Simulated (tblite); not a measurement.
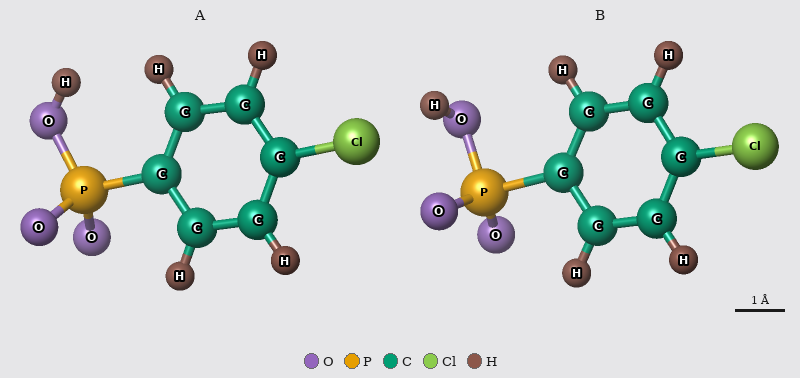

Two geometries of C₆H₅ClO₃P (charge −1), drawn at one scale. One is the start of a relaxation, the other its converged end. Style: ball-and-stick. Shown at a tilt.

The calculation used GFN2-xTB geometry optimisation, gas phase in tblite. 

**Which geometry has the lower energy?**

Structure B is the relaxed one. The largest move after the best rigid fit is that of an H atom, 0.83 Å. By element the largest moves are H 0.83 Å, O 0.33 Å, Cl 0.14 Å, P 0.13 Å, C 0.10 Å. Among the contacts that change: O–P 1.729 → 1.481 Å, C–P 1.786 → 1.853 Å, O–P 1.699 → 1.664 Å, C–Cl 1.772 → 1.742 Å. Bond angles that change, for instance: O–P–O 105.3° → 121.8°, O–P–C 111.3° → 100.2°, P–O–H 113.0° → 102.1°. Among other motions, torsion angles change about O–P by about 80°. Over 57 geometry steps the energy falls by 40.9 kcal/mol.
